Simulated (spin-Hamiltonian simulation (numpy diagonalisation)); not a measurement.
# Muon spin polarisation beside ¹⁹F nuclei

Without an applied field, a muon's spin precesses in the fields of nearby nuclear moments. The curve is computed for a muon at rest with two ¹⁹F nuclei 1.13 Å away that it sees at an angle of 164°, averaged over a powder.

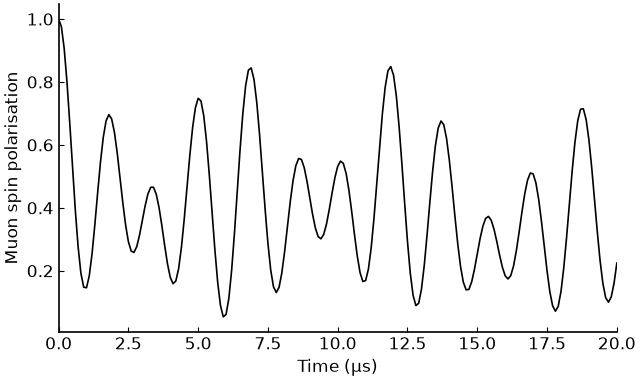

The polarisation first falls to 0.15 at 1.0 µs. Several frequencies overlap in the signal; the strongest parts are near 0.59 and 0.43 MHz. They scale with the dipolar frequency (μ₀/4π) h γ_μ γ_n / r³, 0.247 MHz for the ¹⁹F nuclei, and so with 1/r³: with all distances 1 % longer the oscillation would be about 3 % slower. For this arrangement of nuclei a share of 0.45 doesn't oscillate. The whole curve is multiplied by a slow Gaussian damping (0.04 µs⁻¹) that stands for all other nuclei, so it tends to zero at long times.
